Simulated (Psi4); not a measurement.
# AgH (SMILES [AgH]) at CAM-B3LYP/def2-TZVPP (core potential)

What is the energy change on altering one bond length of AgH at CAM-B3LYP/def2-TZVPP (core potential)? 

The calculation is run with Psi4 1.11.

1 further run of the same task is left out (set aside as unsound or not needed).

## 1. The molecule

AgH has 2 atoms, charge 0, and is taken as a singlet. SMILES: `[AgH]`. The bond length is the measured one.

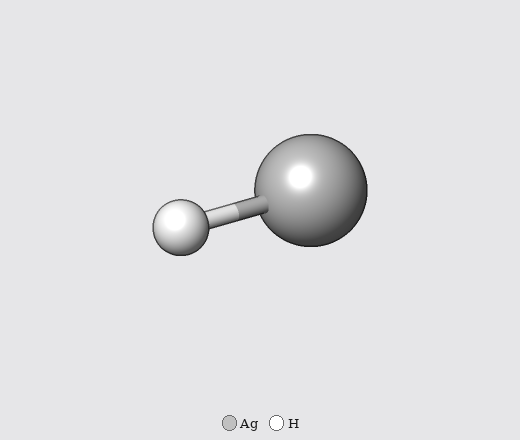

Viewed from a chosen angle; silver light grey, hydrogen white.

## 2. The energy at CAM-B3LYP/def2-TZVPP (core potential)

The input, calc.dat:

```
memory 1600 mb

molecule mol {
  0 1
  Ag     0.000000     0.000000     0.000000
  H      0.000000     0.000000     1.618100
  units angstrom
  symmetry c1
  no_reorient
  no_com
}

set reference rks
set puream true
set e_convergence 1e-09
set d_convergence 1e-08
set scf_type pk
set dft_radial_points 99
set dft_spherical_points 590

energy_value, wavefunction = energy('cam-b3lyp/def2-TZVPP', return_wfn=True)
oeprop(wavefunction, 'MAYER_INDICES', 'WIBERG_LOWDIN_INDICES', 'QUADRUPOLE', title='CAM-B3LYP')
```

Started as:

```sh
$ psi4 calc.dat calc.out -n 1
```

calc.out:

```text
[...]
    !!!  WARNING: ECP capability is in beta. Please check occupations closely.  !!!
[...]
  Running in c1 symmetry.
[...]
  Nuclear repulsion =    6.213687042043137
[...]
  Multiplicity = 1
[...]
  Nalpha       = 10
  Nbeta        = 10
[...]
    Number of basis functions: 70
[...]
   @RKS iter   1:  -147.47409102780264   -2.90103e-01   3.80522e-03 ADIIS/DIIS
[...]
   @RKS iter  12:  -147.52452692740243   -8.81073e-13   1.97396e-09 DIIS
[...]
    Orbital Energies [Eh]
    ---------------------
    Doubly Occupied:
       1A     -3.818941     2A     -2.416906     3A     -2.409355
       4A     -2.409355     5A     -0.451975     6A     -0.408424
       7A     -0.408424     8A     -0.400548     9A     -0.400548
      10A     -0.299745
[...]
  @RKS Final Energy:  -147.52452692740243
   => Energetics <=
    Nuclear Repulsion Energy =              6.2136870420431372
    One-Electron Energy =                -273.8477166038269388
    Two-Electron Energy =                 130.3958651963850457
    DFT Exchange-Correlation Energy =     -10.2863625620036991
    Empirical Dispersion Energy =           0.0000000000000000
    VV10 Nonlocal Energy =                  0.0000000000000000
    Total Energy =                       -147.5245269274024338
[...]
 Multipole Moments:
 ------------------------------------------------------------------------------------
     Multipole            Electronic (a.u.)      Nuclear  (a.u.)        Total (a.u.)
 ------------------------------------------------------------------------------------
 L = 1.  Multiply by 2.5417464519 to convert [e a0] to [Debye]
 Dipole X            :         -0.0000000            0.0000000           -0.0000000
 Dipole Y            :          0.0000000            0.0000000            0.0000000
 Dipole Z            :         -4.2339866            3.0577658           -1.1762208
 Magnitude           :                                                    1.1762208
 L = 2.  Multiply by 1.3450342976 to convert [e a0^2] to [Debye ang]
 Quadrupole XX       :        -15.6662081            0.0000000          -15.6662081
 Quadrupole XY       :         -0.0000000            0.0000000           -0.0000000
[...]
```

Wall time 4.8 s (1 thread of AMD EPYC 9R45 (Zen 5), shared host); peak memory 0.51 GiB.

## 3. The distorted shape: energy and gradient at CAM-B3LYP/def2-TZVPP (core potential)

The input, input.json:

```json
{
  "schema_name": "qcschema_input",
  "schema_version": 1,
  "molecule": {
    "schema_name": "qcschema_molecule",
    "schema_version": 2,
    "symbols": ["Ag", "H"],
    "geometry": [0.0, 0.0, -0.45863653, 0.0, 0.0, 3.05776584],
    "molecular_charge": 0,
    "molecular_multiplicity": 1,
    "fix_symmetry": "c1"
  },
  "driver": "gradient",
  "model": {
    "method": "cam-b3lyp",
    "basis": "def2-TZVPP"
  },
  "keywords": {
    "puream": true,
    "e_convergence": 1e-09,
    "d_convergence": 1e-08,
    "scf_type": "pk",
    "dft_radial_points": 99,
    "dft_spherical_points": 590,
    "scf_properties": ["MAYER_INDICES", "MULLIKEN_CHARGES", "WIBERG_LOWDIN_INDICES"]
  }
}
```

Started as:

```sh
$ psi4 --qcschema input.json -n 1 --memory 1600MB
```

stdout:

```text
[...]
    !!!  WARNING: ECP capability is in beta. Please check occupations closely.  !!!
[...]
  Running in c1 symmetry.
[...]
  Nuclear repulsion =    5.403249685558597
[...]
  Multiplicity = 1
[...]
  Nalpha       = 10
  Nbeta        = 10
[...]
    Number of basis functions: 70
[...]
   @RKS iter   1:  -147.46578656270452   -3.32865e-01   3.33793e-03 ADIIS/DIIS
[...]
   @RKS iter  12:  -147.51516091179823   -9.09495e-13   2.70892e-09 DIIS
[...]
    Orbital Energies [Eh]
    ---------------------
    Doubly Occupied:
       1A     -3.815042     2A     -2.410020     3A     -2.407435
       4A     -2.407435     5A     -0.424695     6A     -0.404049
       7A     -0.404049     8A     -0.400738     9A     -0.400738
      10A     -0.298063
[...]
  @RKS Final Energy:  -147.51516091179823
   => Energetics <=
    Nuclear Repulsion Energy =              5.4032496855585972
    One-Electron Energy =                -272.3220297974331743
    Two-Electron Energy =                 129.6742438571207003
    DFT Exchange-Correlation Energy =     -10.2706246570443422
    Empirical Dispersion Energy =           0.0000000000000000
    VV10 Nonlocal Energy =                  0.0000000000000000
    Total Energy =                       -147.5151609117982332
[...]
 Multipole Moments:
 ------------------------------------------------------------------------------------
     Multipole            Electronic (a.u.)      Nuclear  (a.u.)        Total (a.u.)
 ------------------------------------------------------------------------------------
 L = 1.  Multiply by 2.5417464519 to convert [e a0] to [Debye]
 Dipole X            :          0.0000000            0.0000000            0.0000000
 Dipole Y            :          0.0000000            0.0000000            0.0000000
 Dipole Z            :         -4.1641209            2.8595916           -1.3045293
 Magnitude           :                                                    1.3045293
[...]
  Mulliken Charges: (a.u.)
   Center  Symbol    Alpha    Beta     Spin     Total
       1    AG     9.42052  9.42052  0.00000  0.15896
       2     H     0.57948  0.57948  0.00000 -0.15896
   Total alpha = 10.00000, Total beta = 10.00000, Total charge = -0.00000
  Mayer Bond Indices:
[...]
  -Total Gradient:
     Atom            X                  Y                   Z
    ------   -----------------  -----------------  -----------------
       1       -0.000000000374    -0.000000000175    -0.034165672552
       2        0.000000000375     0.000000000175     0.034165418426
[...]
```

The result, in JSON:

```text
{
 "driver": "gradient",
 "model": {
  "method": "cam-b3lyp",
  "basis": "def2-TZVPP"
 },
 "success": true,
 "return_result": [-3.744948469190348e-10, -1.749791078878731e-10, -0.034165672551877295, 3.7450411077182233e-10, 1.7500379922317138e-10, 0.03416541842578267],
 "properties": {
  "calcinfo_nbasis": 70,
  "calcinfo_nmo": 70,
  "calcinfo_nalpha": 10,
  "calcinfo_nbeta": 10,
  "calcinfo_natom": 2,
  "nuclear_repulsion_energy": 5.403249685558597,
  "return_energy": -147.51516091179823,
  "return_gradient": [-3.744948469190348e-10, -1.749791078878731e-10, -0.034165672551877295, 3.7450411077182233e-10, 1.7500379922317138e-10, 0.03416541842578267],
  "scf_one_electron_energy": -272.3220297974332,
  "scf_two_electron_energy": 129.6742438571207,
  "scf_xc_energy": -10.270624657044342,
  "scf_dipole_moment": [7.307418279340892e-09, 4.5743870932720275e-09, -1.304529265829557],
  "scf_total_energy": -147.51516091179823,
  "scf_total_gradient": [-3.744948469190348e-10, -1.749791078878731e-10, -0.034165672551877295, 3.7450411077182233e-10, 1.7500379922317138e-10, 0.03416541842578267],
  "scf_iterations": 12
 }
}
```

It took 7.5 s on 1 thread of AMD EPYC 9R45 (Zen 5), shared host; peak memory 0.53 GiB.

## 4. Results

At CAM-B3LYP/def2-TZVPP (core potential):

```
                                                          quantity          value
                                         first shape: total energy  -147.52453 Eh
                                        first shape: dipole moment         2.99 D
                                          first shape: HOMO energy       -8.16 eV
                                          first shape: LUMO energy       -1.32 eV
                                        first shape: HOMO–LUMO gap        6.84 eV
                                     distorted shape: total energy  -147.51516 Eh
                                    distorted shape: dipole moment         3.32 D
                                      distorted shape: HOMO energy       -8.11 eV
                                      distorted shape: LUMO energy       -1.57 eV
                                    distorted shape: HOMO–LUMO gap        6.54 eV
                         distorted shape: largest force on an atom     1.757 eV/Å
energy change with the Ag1–H2 bond stretched from 1.618 to 1.861 Å       0.255 eV
```

In words: With the Ag1–H2 bond stretched from 1.618 to 1.861 Å the energy rises by 0.25 eV (24.6 kJ/mol). The first shape isn't relaxed at this level, so the change isn't measured from a minimum.
